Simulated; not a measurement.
## puckered SnS 3 layers, AB: gap against applied field, fitted and tested on a withheld row

System: puckered SnS 3 layers, AB, 6 Sn and 6 S in the cell. Cell as run: a = 4.168, b = 4.037, c = 32.188 Å, angles 90.0, 90.0, 90.0°, 12 atoms. From the study “3-layer puckered SnS (AB) in a perpendicular field”.

Method: plane-wave DFT, PBE-D3(BJ), built-in PAW; response to a field along the normal, atoms held. The program's warnings: xc potential rough in thin density. Semilocal functionals give gaps that are too small, and excitons are not included. Spin-orbit coupling is left out, which matters for the bands of elements this heavy.

The smaller of the gaps on the path and on the k-mesh, counted as 0 under 0.03 eV.

The table, with one value held back:

```csv
applied field (V/Å),gap (eV)
-0.4,0.8516
-0.3,0.8942
-0.2,0.9260
-0.1,0.9460
-0.05,0.9511
0,0.9529
0.05,0.9511
0.1,0.9460
0.2,0.9260
0.3,0.8942
0.4,?
```

Fit the rows given and predict the gap at applied field = 0.4 V/Å.

**Law.** A field shifts band edges to first order where they sit on different layers and to second order through mixing, so the gap is fitted as a parabola in the field. In symbols, E_g = c0 + c1 F + c2 F², with gap in eV.

**Fit.** Least squares on 10 rows gives c0 = 0.952289, c1 = -0.0013926 and c2 = -0.638992.

```
applied field (V/Å)  computed      fit  computed − fit
               -0.4    0.8516  0.85061         0.00099
               -0.3    0.8942  0.89520        -0.00100
               -0.2    0.9260  0.92701        -0.00101
               -0.1    0.9460  0.94604        -0.00004
              -0.05    0.9511  0.95076         0.00034
                  0    0.9529  0.95229         0.00061
               0.05    0.9511  0.95062         0.00048
                0.1    0.9460  0.94576         0.00024
                0.2    0.9260  0.92645        -0.00045
                0.3    0.8942  0.89436        -0.00016
```

The linear term is -0.00139 eV per V/Å and the quadratic one -0.639 eV per (V/Å)².

**Prediction.** At applied field = 0.4 V/Å the law predicts 0.84949 eV. The computed value is 0.8516 eV, 0.00211 above the prediction (0.2 % of it). The row lies beyond the fitted rows, so this is an extrapolation. The miss is 3.3 times the rms residual of the fit, 0.00063.

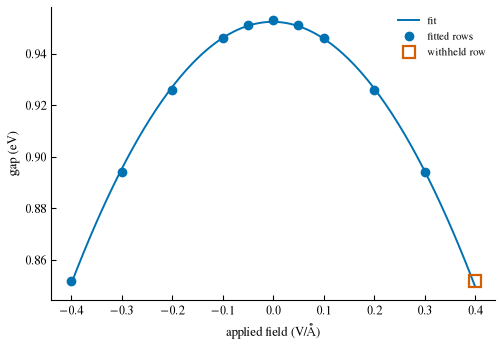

The rows, the fitted law and the withheld row.

Wall times in the study that this comes from, which may hold more runs than are used here (PBE-D3(BJ), SnS, 12 atoms, k-mesh 10×12×1, cutoff 420 eV), all on 4 threads of AMD EPYC 7R43 (Zen 3), shared host:

| run | runs | wall time |
| --- | --- | --- |
| SCF, bands and DOS | 1 | 85 s |
| SCF and bands | 10 | 89 to 91 s each |

[Logs are printed without paths, hosts, clocks, repeated set-up lines and the standing remarks that a program may print on its own settings, such as how far it seeks lower states.]

[Hosts, paths, dates, database ids (printed as entryN), source tags and the programs' standing remarks are cut or masked in the printed files.]

[Maps of the electrostatic potential energy from the program leave out the sawtooth potential of an applied field or a dipole correction, so their vacuum need not be flat; planar profiles and work functions include it.]
